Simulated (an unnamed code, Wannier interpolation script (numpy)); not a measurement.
# 1T ReFCl monolayer: anomalous Hall and Nernst conductivities from Wannier functions, part 2 of 2

Aim: the intrinsic anomalous Hall and Nernst conductivities of 1T ReFCl monolayer, and how far they are converged.

unnamed code; PBE, plane waves, spinors with spin–orbit coupling; Wannier interpolation.

So far. Step 4 (Self-consistent run): The largest moment ends at 0.21 μB, far under the largest typed one. Step 5 (Topological invariants): The lowest 29 bands and the next ones touch, or come too close for this mesh to tell, so no index of the whole zone is read.

### Step 7. Sums over the zone

Level of this step: Wannier interpolation of PBE plane-wave DFT on spinors with spin-orbit coupling, norm-conserving fully relativistic potentials; rigid bands, intrinsic parts; majority spin along the axis (Wannier interpolation script (numpy)).

The Berry curvature peaks sharply where spin–orbit coupling splits states near the Fermi energy, so the sum is repeated on finer meshes, and a temperature smooths the occupation step.

A script picks the subspace from the projections, lowers the spread by a short descent, and takes spin and orbital operators from the orthonormalised projections. Pairs of states closer than 0.02 eV are damped in the spin and orbital sums (the key broadening serves the optics alone). Meshes are rounded to multiples of the Wannier mesh, and the results are averaged over the point group, which imposes its zeros and equalities. The tops of the windows are set anew from the energies on the Wannier mesh. The cell holds 15.6 Å along the normal, vacuum included. Logs give S/cm of that cell; tables and results give the sheet's conductance, and components with a current or field along the normal have no meaning. The axis is that of the majority spin, which the programs print as a positive magnetization.

Input file berry.in:

```
seed = w
model = projections
fermi_energy = 2.35715
temperature = 100
threads = 4
electrons = 21
moments = 0.000 -0.000 0.212  0.000 0.000 0.045  0.000 -0.000 0.031
meshes = 65 65 1  135 135 1  205 205 1
reduce_mesh = true
outer_window = -23.26 12.27
frozen_window = -23.26 3.25
subspace_iterations = 15
spread_steps = 150
start = atomic
broadening = 0.2
plane = -0.5 -0.5 -0.0  1 0 0  0 1 0
plane_points = 61
node_window = 0.2
node_mesh = 14
tight_binding_limit = true
bands_file = bands.tsv
path = 0 0 0  0.5 -0 -0  0.33333333 0.33333333 -0  0 0 0
check_window = 0.89
```

Started as:

```console
$ python berry.py berry.in
```

The log of the run:

```text
Wannier interpolation of Berry-phase quantities

 bands 50, functions 28, k-points 25 (5 5 1), neighbours 8
 states in the outer window: 36 to 41; frozen: 23 to 27
 subspace: Omega_I = 25.0898 A^2 after 15 iterations; least singular value of the projections 3.64e-01; spread descent 134 steps; share on the trial orbitals 0.9883
 total spread 32.6955 A^2
   n      centre (A)                     spread (A^2)
   1    0.0000   -0.0013    7.8530     3.1731
   2    0.0000    0.0001    7.8063     3.2022
   3    0.0000    0.0004    7.8350     1.4212
   4    0.0000    0.0005    7.8267     1.4612
   5    0.0000    0.0119    7.8109     1.2006
   6    0.0000    0.0118    7.8107     1.2117
[...]
sums are averaged over 6 operations of the point group (3 with time reversal)
 Fermi level of the model for 21 electrons at 100 K: 2.3632 eV (+6 meV from the typed one)

 bands on the path within 0.89 eV of the Fermi level: miss against the run's own, r.m.s. 48.4 meV, largest 149 meV (417 levels)
 model ready after 3 s

 anomalous Hall conductivity at the Fermi level (S/cm)
   mesh            T = 0: yz          zx          xy    |  T: yz          zx          xy       seconds   points summed
   65   65    1          0.0         0.0      -120.8  |         0.0         0.0      -116.4       1.4      4225
  135  135    1          0.0         0.0      -120.7  |         0.0         0.0      -113.9       1.2      3400
  205  205    1          0.0         0.0      -125.6  |         0.0         0.0      -113.1       2.5      7525
 mesh 65 65 1: spin Hall z:xy x:yz y:zx     250.0      -8.7     -18.9; orbital     836.1    -343.2    -227.7; Nernst   0.000   0.000  -0.247
 mesh 135 135 1: spin Hall z:xy x:yz y:zx     247.0      -8.7     -18.9; orbital     835.0    -343.0    -227.0; Nernst   0.000   0.000  -0.226
 mesh 205 205 1: spin Hall z:xy x:yz y:zx     246.5      -8.7     -18.9; orbital     834.7    -343.0    -226.8; Nernst   0.000   0.000  -0.237
 without the off-diagonal position elements, mesh 135 135 1, at T:         0.0         0.0      -116.9
 largest part removed by the averaging on the shifted mesh 65 65 1 (noise of model and mesh): ahc 0, shc 2, ohc 4

 at the Fermi level, T = 100 K: states below 21.000, density of states 3.402 /eV a cell
 anomalous Nernst conductivity yz zx xy (A/(m K)):     0.000     0.000    -0.237
 plasma energies xx yy zz (eV):    2.166    2.166    0.000
 spin moment of the model (muB):    0.000    0.000    0.361
 orbital moment about the atoms (muB):   0.0000   0.0000  -0.1003
 spin Hall conductivity ((hbar/e) S/cm); rows current, columns field
   x         0.4        0.0        0.0
             0.0       -0.4       -8.7
             0.0       18.9        0.0
   y         0.0       -0.4        8.7
            -0.4        0.0        0.0
           -18.9        0.0        0.0
   z         0.0      246.5        0.0
          -246.5        0.0        0.0
             0.0        0.0        0.0
 orbital (atom-centred) Hall conductivity ((hbar/e) S/cm); rows current, columns field
   x       307.0        0.0        0.0
             0.0     -307.0     -343.0
             0.0      226.8        0.0
   y         0.0     -307.0      343.0
          -307.0        0.0        0.0
          -226.8        0.0        0.0
   z         0.0      834.7        0.0
          -834.7        0.0        0.0
             0.0        0.0        0.0
 Berry curvature dipole D_ab:   0.0000   0.0037   0.0000  -0.0037   0.0000   0.0000   0.0000   0.0000   0.0000

[...]
curvature map on 61 x 61 points: largest |Omega| x y z (A^2)        3.3        3.1       89.8

 touching points of neighbouring bands within 0.2 eV: 0 found (0 s; the search isn't exhaustive)
    k (fractional)              lower band  E-EF (eV)  Chern number

 done after 11 s
```

Elapsed: 11 s, on 4 threads of Arm Neoverse V2, shared host; peak memory 0.14 GiB; 30 s of CPU time.

The model follows the run's bands within 0.89 eV of the Fermi energy to 48 meV r.m.s. and 149 meV at worst, inside the 50 and 400 meV that were set as limits.

Wannier model against the run's bands. The electronic bands at the labelled points (eV, zero at the Fermi level of the self-consistent run; # counts the bands kept):

```
point     #6     #7     #8     #9    #10   #11   #12   #13
    Γ  -3.83  -1.96  -1.84  -1.58  -1.44  0.15  0.32  0.47
    M  -4.34  -0.17  -0.06   0.57   0.68  0.95  1.04  1.50
    K  -1.83  -1.72  -1.59  -0.12   0.23  0.25  0.63  1.52
    Γ  -3.83  -1.96  -1.84  -1.58  -1.44  0.15  0.32  0.47
```

The same for DFT:

```
point     #6     #7     #8     #9    #10   #11   #12   #13
    Γ  -3.83  -1.96  -1.84  -1.58  -1.44  0.15  0.32  0.47
    M  -4.35  -0.07   0.04   0.66   0.78  0.97  1.09  1.77
    K  -1.88  -1.74  -1.62  -0.23   0.09  0.20  0.55  1.46
    Γ  -3.83  -1.96  -1.84  -1.58  -1.44  0.15  0.32  0.47
```

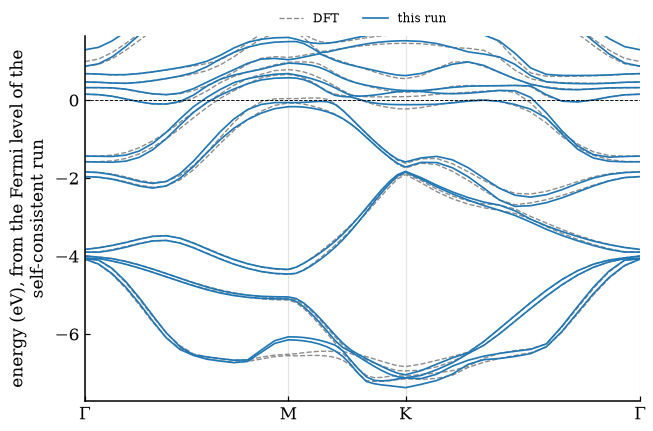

Electronic bands along the path; dashed: DFT.

On the meshes from coarse to fine the Hall conductance at 100 K reads -0.468, -0.458 and -0.455 e²/h. The last step changes it by under 1 %, so at the Fermi energy the sum has settled for this model.

On the meshes from coarse to fine the spin Hall component z:xy at 100 K reads 1.005, 0.993 and 0.991 (hbar/e) e²/h. The last step changes it by under 1 %, so at the Fermi energy the sum has settled for this model.

T = 100 K, mesh [205, 205, 1]; the frozen window ends at +0.9 eV, and values beyond are untested. Anomalous Hall conductivity, xy against shift of the Fermi energy, zero at the neutral filling:

```csv
shift of the Fermi energy (eV),"anomalous Hall conductivity, xy (e²/h)"
-1.50,-0.23
-1.25,-0.088
-1.00,-0.065
-0.75,-0.044
-0.50,0.136
-0.25,0.746
0.00,-0.455
0.25,-0.162
0.50,-0.947
0.75,-0.767
1.00,1.05
1.25,0.661
1.50,-0.203
```

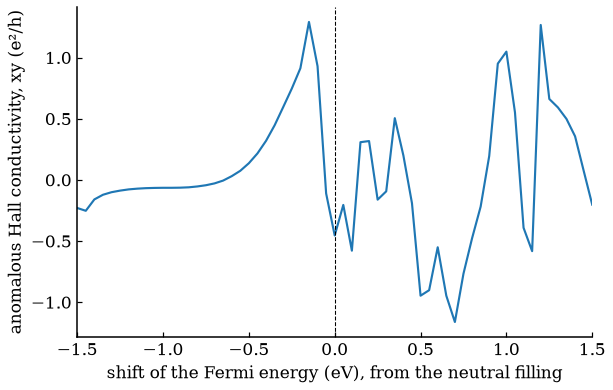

Anomalous Hall conductivity, xy against shift of the Fermi energy.

Bands and moments of 0 K. The anomalous Nernst conductivity, xy by T:

| T (K) | anomalous Nernst conductivity, xy (nA/K) |
| --- | --- |
| 50 | -0.203 |
| 100 | -0.369 |
| 150 | -0.234 |
| 200 | 0.136 |
| 300 | 0.963 |
| 400 | 1.51 |
| 500 | 1.80 |

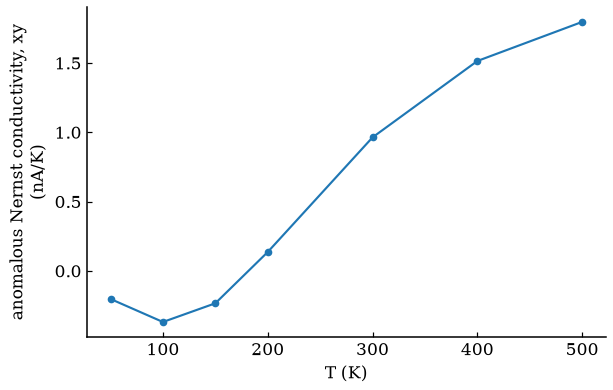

Anomalous Nernst conductivity, xy against T.

T = 100 K, mesh [205, 205, 1]; the frozen window ends at +0.9 eV, and values beyond are untested. The spin Hall conductivity, z:xy by shift of the Fermi energy, zero at the neutral filling:

```
shift of the Fermi energy (eV)  spin Hall conductivity, z:xy ((hbar/e) e²/h)
                          -1.4                                        -0.343
                          -1.2                                        -0.166
                          -1.0                                        -0.002
                          -0.8                                         0.155
                          -0.6                                         0.238
                          -0.4                                         0.166
                          -0.2                                         0.035
                           0.0                                         0.991
                           0.2                                         0.645
                           0.4                                         0.802
                           0.6                                         0.869
                           0.8                                         0.573
                           1.0                                         0.327
                           1.2                                         0.418
                           1.4                                         0.223
```

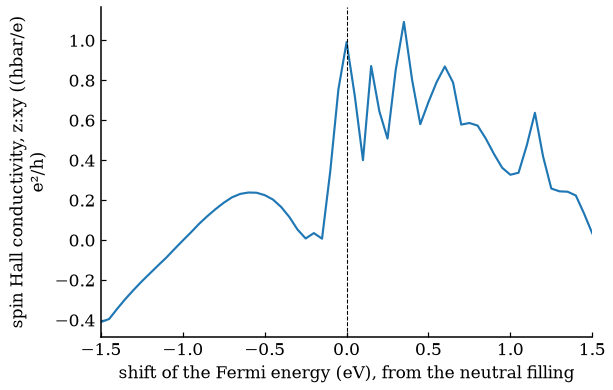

Spin Hall conductivity, z:xy, plotted against shift of the Fermi energy.

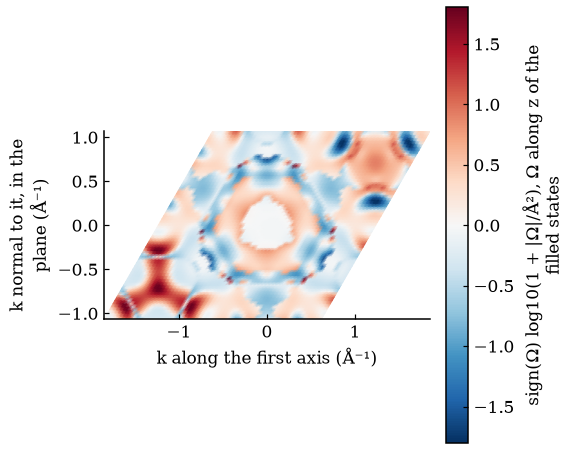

Sign(Ω) log10(1 + |Ω|/Å²), Ω along z of the filled states over k along [1.0, 0.0, 0.0] and k along [0.0, 1.0, 0.0].

### Step 8. A second gauge

The Hall conductivity doesn't hang on the choice of functions if both span the same states, so a second set is a check.

Input file berry.in:

```
seed = w
model = tb_file
fermi_energy = 2.35715
temperature = 100
threads = 4
electrons = 21
moments = 0.000 -0.000 0.212  0.000 0.000 0.045  0.000 -0.000 0.031
meshes = 65 65 1  135 135 1
all_quantities = false
reduce_mesh = true
bands_file = bands.tsv
path = 0 0 0  0.5 -0 -0  0.33333333 0.33333333 -0  0 0 0
check_window = 0.89
```

Started as:

```console
$ python berry.py berry.in
```

The log of the run:

```text
Wannier interpolation of Berry-phase quantities

 model read from w_tb: 28 functions, 51 lattice vectors, mesh 5 5 1
 total spread 28.8975 A^2
   n      centre (A)                     spread (A^2)
   1    0.0007    1.7027    7.8078     2.4804
   2   -0.0012   -1.7017    7.9814     2.4648
   3    0.0000    0.0001    7.8804     1.2708
   4    0.0000    0.0001    7.8802     1.2824
   5    0.0002    0.0220    7.8020     1.2013
   6    0.0000    0.0206    7.7989     1.2037
[...]
sums are averaged over 6 operations of the point group (3 with time reversal)
 Fermi level of the model for 21 electrons at 100 K: 2.3591 eV (+2 meV from the typed one)

 bands on the path within 0.89 eV of the Fermi level: miss against the run's own, r.m.s. 23.7 meV, largest 95 meV (413 levels)
 model ready after 0 s

 anomalous Hall conductivity at the Fermi level (S/cm)
   mesh            T = 0: yz          zx          xy    |  T: yz          zx          xy       seconds   points summed
   65   65    1          0.0         0.0       248.2  |         0.0         0.0       261.5       0.6      4225
  135  135    1          0.0         0.0       250.9  |         0.0         0.0       244.4       0.5      3400
 largest part removed by the averaging on the shifted mesh 65 65 1 (noise of model and mesh): ahc 1

 at the Fermi level, T = 100 K: states below 20.999, density of states 3.972 /eV a cell
 anomalous Nernst conductivity yz zx xy (A/(m K)):     0.000     0.000    -0.284

[...]
done after 2 s
```

It took 1.9 s on 4 threads; peak memory 0.1 GiB; 5.3 s of CPU time.

Read from the output:

* miss along the path near the Fermi energy, r.m.s.: 0.02371 eV
* total spread: 28.90 Å²

On the same mesh the Hall value goes from -0.458 to 0.983 e²/h, a change of 314 %, so this choice matters. The Nernst value goes from -0.35 to -0.44 nA/K.

### Step 9. Outcome

| Item | Value |
| --- | --- |
| state | ferromagnetic |
| anomalous Hall conductivity at 100 K, σ_xy | -0.455 e²/h |
| anomalous Nernst conductivity at 100 K, α_xy | -0.37 nA/K |
| spin Hall conductivity z:xy (spin:current,field) at 100 K | 0.991 (hbar/e) e²/h |
| Wannier functions | 28, miss along the path 48 meV r.m.s. near the Fermi energy |

At 100 K the intrinsic Hall conductivity of the sheet is -0.455 e²/h (in doubt, see below). The spin Hall conductivity z:xy is 0.991 (hbar/e) e²/h. Within ±0.7 eV this spin Hall component is largest in size, about 1.1, with the Fermi energy shifted by 0.35 eV; away from zero shift the mesh wasn't checked. Two sets of Wannier functions give Hall values 147 % apart on the same mesh, more than the last mesh step, so the model limits the accuracy; the Wannier mesh, the windows and the projections are the settings to tighten. In doubt: the Hall value (on a common mesh another Wannier model of this state gives 0.983 against -0.458 for one component). A shift of the Fermi energy by ±0.1 eV moves the largest component between -0.579 and 0.929 e²/h, so doping, disorder or another functional can change it much. The curvature on the map reaches about 90 Å². In the results only the spin Hall component with the spin along the moments is given; where spin–orbit splittings are small, it also hangs on the damping of close pairs (0.02 eV here). Only the intrinsic part is computed; wherever there are carriers, scattering adds side-jump and skew parts of either sign. The moments ended far under the typed ones, so the state and its Hall response may hang strongly on the settings. Without a Hubbard U, semilocal functionals describe the d shells of such compounds poorly.

[Logs and program files are shortened in this print: banners, set-up blocks, solver, clock and traceback lines can be left out without a mark of their own.]

[Logs are printed without paths, hosts, clocks, repeated set-up lines and the standing remarks that a program may print on its own settings, such as how far it seeks lower states.]

[Hosts, paths, dates, database ids (printed as entryN), source tags and the programs' standing remarks are cut or masked in the printed files.]

[Where a cell is said to come from a database of computed structures, the database is the Materials Project.]

[Lattice constants of own cells that a recipe calls measured were typed without a cited source.]
